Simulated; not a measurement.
**CH₃: single-point calculation**

System: CH₃, multiplicity 2.
Method: HF/def2-SVP, UHF.

The geometry was optimised with B3LYP/def2-SVP.

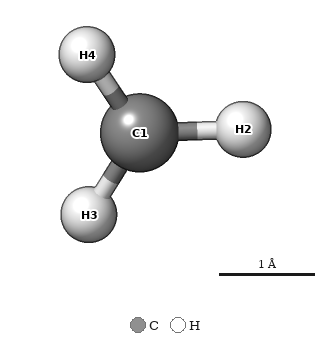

*The structure (ball-and-stick view, seen at a tilt; atoms are numbered from 1 in the order of the input).*

Bond lengths as drawn: C–H 1.09 Å.

### The input
```yaml
crystal:
  periodic: [false, false, false]
  atoms:
    - symbol: C
      position_ang: [-0.551339, 1.639470, -1.082129]
    - symbol: H
      position_ang: [-1.146122, 1.268260, -1.917648]
    - symbol: H
      position_ang: [-1.036998, 1.904110, -0.142046]
    - symbol: H
      position_ang: [0.528959, 1.747161, -1.187077]
basis:
  gaussian: {orbitals: def2-SVP}
magnetization: {spin_polarized: true, initial_magnetization: 1}
hamiltonian: {xc: hf}
```

Run as:
```bash
dft run job.yaml --threads 1 --pin off --max-ram 3480MiB --events-out events.jsonl --progress --plain --runs-dir runs
```

### The program's output
```
Functional definition: HF
  name "HF"
  exchange = exact_x
  correlation = 0
306 factors; integrals over basis functions are off by at most 1.2e-3 eV
mean field evaluation 1: about -1075.1568 eV, gradient 9.8e0 eV
mean field evaluation 2: about -1075.1568 eV, gradient 9.8e0 eV
mean field evaluation 4: about -1075.7312 eV, gradient 9.3e-1 eV
mean field evaluation 8: about -1075.7409 eV, gradient 3.1e-3 eV
mean field -1075.74093741 eV, -39.5327502865 hartree, gradient 2.5e-5 eV, S^2 0.761643; 0 other end points of the search recorded, 0 dependent functions left out
reference -1075.74093741 eV, -39.5327502865 hartree; 5, 4 occupied and 24, 25 virtual orbitals, 306 factors
Total energy: -1075.74093741 eV, -39.5327502865 hartree
```

### Key numbers

| quantity | value |
| --- | --- |
| outcome | converged |
| total energy | −39.532750 hartree |
| basis functions | 29 |
| ⟨S²⟩ | 0.762 |
| SCF solution under orbital rotations | stable |
| hardware | 1 thread of Arm Neoverse V2, 24 GiB of memory available, shared host |
| peak memory | 0.083 GiB |

Run time: the run behind this (4 atoms in its input) took 0.08 s of wall time on one thread of Arm Neoverse V2. The machine was shared with other jobs. The program was a development build.
